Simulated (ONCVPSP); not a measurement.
**An ONCV potential for Co, from input to tests**

Aim: build the potential from the settings below, then test how well it stands in for the atom: other configurations, scattering, ghost states and the plane-wave cutoff that it needs.

Method: ONCVPSP 4.0.1, LDA (Perdew-Wang 92), scalar-relativistic.

## (1) Settings

The settings as typed:

```
element                 : cobalt (Co, Z = 27)
type                    : optimised norm-conserving Vanderbilt (ONCV)
frozen core             : [Ar]
valence charge          : 9
reference configuration : 3d8 4s1
partial waves           : 4s: rc 2.20 bohr, ncon 4, nbas 8, qcut 3.5 1/bohr, 2 projectors, debl 2.3 Ha; p scattering state at 0.02 Ha: rc 1.95 bohr, ncon 4, nbas 9, qcut 4.4 1/bohr, 2 projectors, debl 3.8 Ha; 3d: rc 1.30 bohr, ncon 4, nbas 8, qcut 14 1/bohr, 2 projectors, debl 1.5 Ha; f scattering state at 0.41 Ha: rc 2.30 bohr, ncon 4, nbas 8, qcut 4.9 1/bohr, 1 projector
local potential         : polynomial inside 0.85 bohr (lpopt 5, dvloc0 0 Ha)
core correction         : polynomial model core, fcfact 0.6
```

An earlier all-electron run gives the scale for the radii.

All-electron outer shells of the reference configuration (LDA (PZ), scalar-relativistic, ld1.x):

```json
{"shell": "3p", "level (eV)": "-60.87", "outermost node (bohr)": "0.28", "outermost maximum (bohr)": "0.68"}
{"shell": "4s", "level (eV)": "-4.61", "outermost node (bohr)": "0.97", "outermost maximum (bohr)": "2.41"}
{"shell": "3d", "level (eV)": "-4.50", "outermost node (bohr)": "–", "outermost maximum (bohr)": "0.67"}
{"shell": "4p", "level (eV)": "-0.90", "outermost node (bohr)": "1.07", "outermost maximum (bohr)": "3.59"}
```

## (2) Generation

Co.dat reads:

```
# ATOM AND REFERENCE CONFIGURATION
# atsym  z   nc   nv     iexc    psfile
  Co 27.00    5    2  -001012      upf
#
#   n    l    f
    1    0    2.00
    2    0    2.00
    2    1    6.00
    3    0    2.00
    3    1    6.00
    3    2    8.00
    4    0    1.00
#
# PSEUDOPOTENTIAL AND OPTIMIZATION
# lmax
    3
#
#   l,   rc,      ep,       ncon, nbas, qcut
    0    2.20    0.00    4    8    3.50
    1    1.95    0.02    4    9    4.40
    2    1.30    0.00    4    8   14.00
    3    2.30    0.41    4    8    4.90
#
# LOCAL POTENTIAL
# lloc, lpopt,  rc(5),   dvloc0
    4    5    0.85    0.00
#
# VANDERBILT-KLEINMAN-BYLANDER PROJECTORs
# l, nproj, debl
    0    2    2.30
    1    2    3.80
    2    2    1.50
    3    1    3.70
#
# MODEL CORE CHARGE
# icmod, fcfact, rcfact
    1    0.60    0.00
#
# LOG DERIVATIVE ANALYSIS
# epsh1, epsh2, depsh
   -2.00    5.00    0.02
#
# OUTPUT GRID
# rlmax, drl
    6.00    0.01
#
# TEST CONFIGURATIONS
# ncnf
    4
# nvcnf
#   n    l    f
    2
    3    2    7.00
    4    0    2.00
#
    2
    3    2    7.00
    4    0    1.00
#
    2
    3    2    7.00
    4    0    0.00
#
    2
    3    2    6.00
    4    0    0.00
#
```

Launch:

```sh
$ oncvpsp.x < Co.dat > Co.out
```

The output, Co.out (without the consistency checks and plot data):

```text
ONCVPSP  (Optimized Norm-Conservinng Vanderbilt PSeudopotential)
scalar-relativistic version 4.0.1

#   n    l    f        energy (Ha)
    1    0    2.00    -2.7826600E+02
    2    0    2.00    -3.2772192E+01
    2    1    6.00    -2.8083677E+01
    3    0    2.00    -3.5682677E+00
    3    1    6.00    -2.2368772E+00
    3    2    8.00    -1.6532251E-01
    4    0    1.00    -1.6908243E-01

Reference configufation results
  iterations    33
  all-electron total energy (Ha)   -1.39082344D+03

Begin loop to  construct optimized pseudo wave functions
and semi-local pseudopoentials for all angular momenta

   Wellstate for l =  0  n =  6
     eigenvalue =   2.1309
     asymptotic potential =   2.6309
     half-point radius =  4.1339

Calculating optimized projector #   1

 for l=   0

    Fraction of norm inside rc  0.261393
    Optimizing pswf for qcut=   3.51 a_B^-1,  ecut=   6.16 Ha
    Residual kinetic energy error=  8.80D-05 Ha

    Energy error per electron        Cutoff
         Ha          eV             Ha
         0.01000     0.27211        2.75
         0.00100     0.02721        4.62
         0.00010     0.00272        6.07
         0.00001     0.00027       19.81

Calculating optimized projector #   2

 for l=   0

    Fraction of norm inside rc  0.136582
    Optimizing pswf for qcut=   3.51 a_B^-1,  ecut=   6.16 Ha
    Residual kinetic energy error=  1.87D-03 Ha

    Energy error per electron        Cutoff
         Ha          eV             Ha
         0.01000     0.27211        5.32
         0.00100     0.02721        6.87
         0.00010     0.00272       15.61
         0.00001     0.00027       44.20

   Wellstate for l =  1  n =  4
     eigenvalue =   0.0200
     asymptotic potential =   0.5200
     half-point radius =  6.8811

   Wellstate for l =  1  n =  6
     eigenvalue =   3.8200
     asymptotic potential =   4.3200
     half-point radius =  3.3141

Calculating optimized projector #   1

 for l=   1

    Fraction of norm inside rc  0.087440
    Optimizing pswf for qcut=   4.40 a_B^-1,  ecut=   9.70 Ha
    Residual kinetic energy error=  2.20D-04 Ha

    Energy error per electron        Cutoff
         Ha          eV             Ha
         0.01000     0.27211        0.80
         0.00100     0.02721        2.47
         0.00010     0.00272       27.31
         0.00001     0.00027       69.47

Calculating optimized projector #   2

 for l=   1

    Fraction of norm inside rc  0.141623
    Optimizing pswf for qcut=   4.40 a_B^-1,  ecut=   9.70 Ha
    Residual kinetic energy error=  4.61D-02 Ha

    Energy error per electron        Cutoff
         Ha          eV             Ha
         0.01000     0.27211       55.32
         0.00100     0.02721       90.19
         0.00010     0.00272      113.63
         0.00001     0.00027      166.84

   Wellstate for l =  2  n =  4
     eigenvalue =   1.3347
     asymptotic potential =   1.8347
     half-point radius =  2.5936

Calculating optimized projector #   1

 for l=   2

    Fraction of norm inside rc  0.679766
    Optimizing pswf for qcut=  14.00 a_B^-1,  ecut=  98.00 Ha
    Residual kinetic energy error=  5.33D-06 Ha

    Energy error per electron        Cutoff
         Ha          eV             Ha
         0.01000     0.27211       54.73
         0.00100     0.02721       66.42
         0.00010     0.00272       75.67
         0.00001     0.00027       85.60

Calculating optimized projector #   2

 for l=   2

    Fraction of norm inside rc  0.144826
    Optimizing pswf for qcut=  14.00 a_B^-1,  ecut=  98.00 Ha
    Residual kinetic energy error=  6.87D-08 Ha

    Energy error per electron        Cutoff
         Ha          eV             Ha
         0.01000     0.27211       53.56
         0.00100     0.02721       66.58
         0.00010     0.00272       76.73
         0.00001     0.00027       84.86

   Wellstate for l =  3  n =  4
     eigenvalue =   0.4100
     asymptotic potential =   0.9100
     half-point radius =  7.2953

Calculating optimized projector #   1

 for l=   3

    Fraction of norm inside rc  0.011865
    Optimizing pswf for qcut=   4.89 a_B^-1,  ecut=  11.97 Ha
    Residual kinetic energy error=  1.26D-06 Ha

    Energy error per electron        Cutoff
         Ha          eV             Ha
         0.01000     0.27211        1.13
         0.00100     0.02721        2.52
         0.00010     0.00272        5.93
         0.00001     0.00027        9.25

Construct Vanderbilt / Kleinmman-Bylander projectors

B matrix Hermiticity error, ll=   0
   1   2   -8.7572E-05

  Orthonormal projector coefficients  7.9472E+00  5.4131E-01

B matrix Hermiticity error, ll=   1
   1   2   -1.2486E-04

  Orthonormal projector coefficients  9.5833E+00  1.5954E+00

B matrix Hermiticity error, ll=   2
   1   2    1.9475E-04

  Orthonormal projector coefficients -8.0238E+00 -2.4222E+00

Model core correction analysis
  based on d2Exc/dn_idn_j

d2excae - all-electron derivatives

   -2.226908D-02   -4.493569D-03
   -4.493371D-03   -5.180781D-03

d2excps - pseudofunction derivatives with no core correction

   -4.089009D-02   -5.386484D-03
   -5.386329D-03   -5.848946D-03

rms 2nd derivative error    9.337868E-03

Polynomial model core charge

d2excps - pseudofunction derivatives with core correction

   -2.680310D-02   -4.425792D-03
   -4.425598D-03   -5.285185D-03

rms 2nd derivative error    2.268118E-03

Pseudoatom total energy  -29.275922

Diagnostic tests using Vanderbilt-Kleinman-Bylander pseudopotentials
  1 or more projectors used as specified by nproj input data

   l    rcore       rmatch      e in        delta e   norm test  slope test

   0   2.2083127   2.2753618  -0.1690824  -0.0000004   1.0000148   1.0000028
   0   2.2083127   2.2753618   2.1309176   0.0000072   1.0001755   1.0001755

   1   1.9593001   2.0187887   0.0200000   0.0000029   1.0000436   1.0000436
   1   1.9593001   2.0187887   3.8200000   0.0000103   1.0001099   1.0001099

   2   1.3044825   1.3440894  -0.1653225  -0.0000024   1.0001040   1.0001076
   2   1.3044825   1.3440894   1.3346775   0.0000029   1.0002692   1.0002692

   3   2.3027481   2.3726645   0.4100000   0.0000072   1.0000012   1.0000012

 Testing for bound ghosts
   n   l    E NL Schr. Eq   E Basis Diag.   E Cutoff

       0                       -5.931721     53.37  WARNING - GHOST(-)
   1   0       -0.169083       -0.160313     53.37

   2   1       -0.033128        0.036297    102.06

   3   2       -0.165325       -0.155625    202.36

 Testing for highly-localized positive-energy ghosts
       l    <radius>/rc     E Basis Diag.   E Cutoff

       1        0.692553        2.612413    102.06  WARNING - GHOST(+)

       3        0.422535        2.003155     54.97  WARNING - GHOST(+)

Test configuration 0

   n   l     f        eae           eps        diff
   1   0  2.0000 -278.26600367
   2   0  2.0000  -32.77219240
   2   1  6.0000  -28.08367665
   3   0  2.0000   -3.56826768
   3   1  6.0000   -2.23687720
   3   2  8.0000   -0.16532251   -0.16532495   -2.44D-06
   4   0  1.0000   -0.16908243   -0.16908281   -3.76D-07

    Total energies and differences
      AE_ref= -1.39082344D+03  AE_tst= -1.39082344D+03  dif=  0.00D+00
      PS_ref= -2.92759216D+01  PS_tst= -2.92759216D+01  dif=  1.78D-14
      PSP excitation error= -1.78D-14

Test configuration 1

   n   l     f        eae           eps        diff
   1   0  2.0000 -278.43961764
   2   0  2.0000  -32.96719592
   2   1  6.0000  -28.27650171
   3   0  2.0000   -3.74375572
   3   1  6.0000   -2.40765133
   3   2  7.0000   -0.31094340   -0.31950765   -8.56D-03
   4   0  2.0000   -0.20850416   -0.20697445    1.53D-03

    Total energies and differences
      AE_ref= -1.39082344D+03  AE_tst= -1.39077762D+03  dif=  4.58D-02
      PS_ref= -2.92759216D+01  PS_tst= -2.92260311D+01  dif=  4.99D-02
      PSP excitation error= -4.07D-03

Test configuration 2

   n   l     f        eae           eps        diff
   1   0  2.0000 -278.76873356
   2   0  2.0000  -33.28926021
   2   1  6.0000  -28.59917884
   3   0  2.0000   -4.07085381
   3   1  6.0000   -2.73511712
   3   2  7.0000   -0.63530746   -0.64215471   -6.85D-03
   4   0  1.0000   -0.48042691   -0.47888384    1.54D-03

    Total energies and differences
      AE_ref= -1.39082344D+03  AE_tst= -1.39043626D+03  dif=  3.87D-01
      PS_ref= -2.92759216D+01  PS_tst= -2.88862627D+01  dif=  3.90D-01
      PSP excitation error= -2.48D-03

Test configuration 3

   n   l     f        eae           eps        diff
   1   0  2.0000 -279.15070235
   2   0  2.0000  -33.66025973
   2   1  6.0000  -28.97112778
   3   0  2.0000   -4.44798890
   3   1  6.0000   -3.11245936
   3   2  7.0000   -1.00676468   -1.01174789   -4.98D-03

    Total energies and differences
      AE_ref= -1.39082344D+03  AE_tst= -1.38980865D+03  dif=  1.01D+00
      PS_ref= -2.92759216D+01  PS_tst= -2.82596562D+01  dif=  1.02D+00
      PSP excitation error= -1.47D-03

Test configuration 4

psatom: WARNING lschvkbb convergence error n,l,iter=   3   2   3
ea(ii),et,emin,emax -1.653250E-01 -1.818575E-01 -1.818575E-01 -1.818575E-01
run_config: WARNING for fully non-local PS atom, stg. 1
 WARNING no output for configuration 5
```

Wall time 3.6 s (1 thread, shared host).

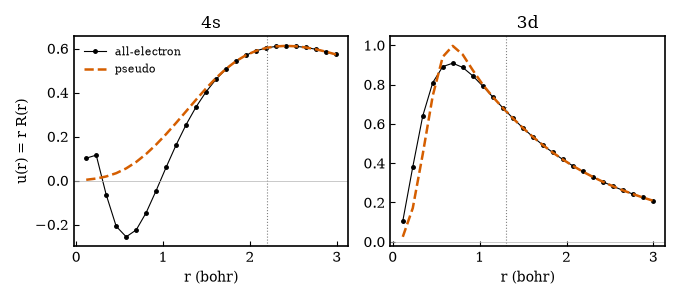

All-electron and pseudo partial waves (4s, 3d), with the matching radii dotted. The curves join 26 sampled radii, too few to resolve the innermost nodes.

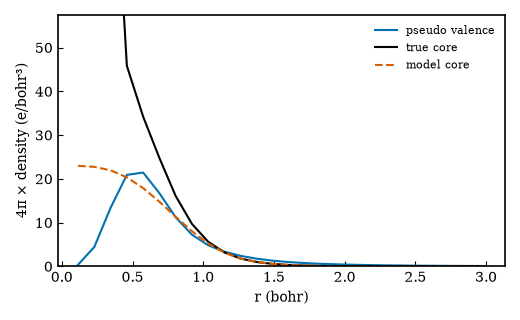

Valence density, true core and model core. The true core is left out near the nucleus, where the program caps it.

## (3) The configuration tests of the same run

1 test gave no usable energy difference (3d6 4s0).

Excitation and ionisation energies from 3d8 4s1, with the error of the potential.

| valence configuration | charge | ΔE all-electron (eV) | error AE − PS (meV) |
| --- | --- | --- | --- |
| 3d7 4s2 | 0 | 1.247 | -111 |
| 3d7 4s1 | +1 | 10.536 | -67 |
| 3d7 4s0 | +2 | 27.614 | -40 |

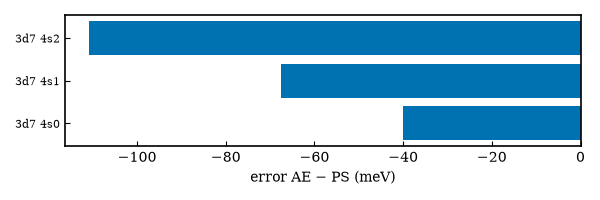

Error of the potential in each test configuration.

## (4) Does it scatter like the atom?

Taken from the files of the generation run. The phase is arctan(r·R′/R) of the radial function R, unwrapped, with energies in Ha. A pole is an energy at which the radial function vanishes at the test radius. The pseudo phase is shifted by a multiple of π to meet the all-electron one at the reference energy. Levels narrower than the energy grid can be missing from the poles. The last column is the largest difference on the grid between −0.5 and +0.5 Ha.

```tsv
channel	radius (bohr)	reference (Ha)	poles AE	poles PS	window around the reference with phases within 0.05 rad (Ha)	largest difference near zero (rad)
s	2.23	-0.17	1.44	1.44	below 3.3	0.000
p	1.98	0.02	3.02	2.50, 3.10	-1.5 to 2.4	0.011
d	1.32	-0.17	0.82	0.82	the whole range	0.000
f	2.33	0.41	3.01	1.98, 3.27	below 1.9	0.000
```

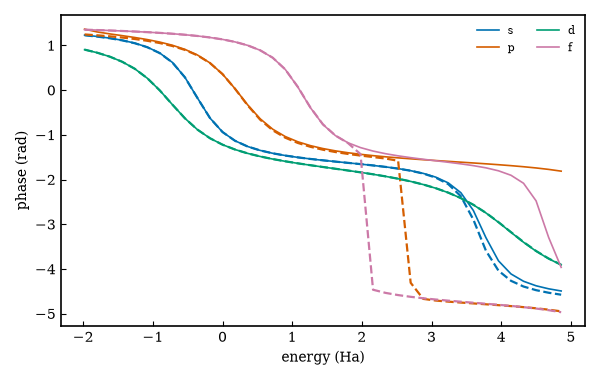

All-electron (solid) and pseudo (dashed) phases against energy.

## (5) Plane-wave cutoff and ghosts

Read off the output, the cutoffs (Ha) at which the residual kinetic energy of the hardest occupied pseudo-wave falls to 1 and 0.1 mHa per electron: 66 Ha and 76 Ha.

The program's own ghost test: GHOST(-) flagged for s at -161.4 eV; GHOST(+) flagged for p at 71.1 eV, f at 54.5 eV.

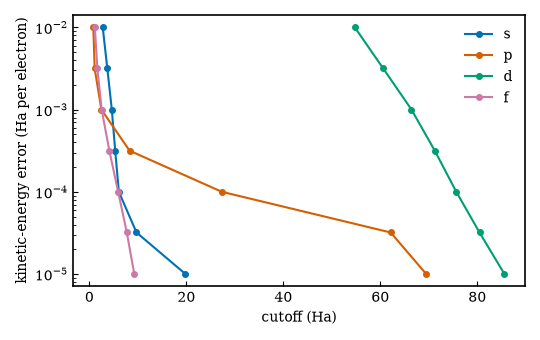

Convergence profile of the first projector's wave in each channel.

## (6) What came out

| quantity | value |
| --- | --- |
| cutoffs for 1 and 0.1 mHa per electron, occupied waves | 66 Ha and 76 Ha |
| bound ghosts | s at -161.41 eV |
| GHOST(+) flags | p at 71 eV, f at 55 eV |
| largest test error (AE − PS) | -111 meV, for 3d7 4s2 (1 test unsolved) |
| largest phase difference near zero energy, channels read | 0.011 rad |
| rms error of d²Exc/dn², without and with the model core | 9.34 and 2.27 mHa |

It has a bound ghost (s), a state that the atom doesn't have, and that rules the file out. The worst unpolarised test, 3d7 4s2, is off by 111 meV on 1.2 eV; by total energies transferability rates as poor. Of the tests 1 gave no usable energy difference, which is a warning in itself. By its cutoff, 66 Ha for the looser tolerance, it is very hard. At the looser tolerance the 3d wave is the slowest; 4s needs 5 Ha. Near zero energy the phases of the channels with partial waves agree within 0.011 rad. The program also flags highly localised states, GHOST(+) (p, f).
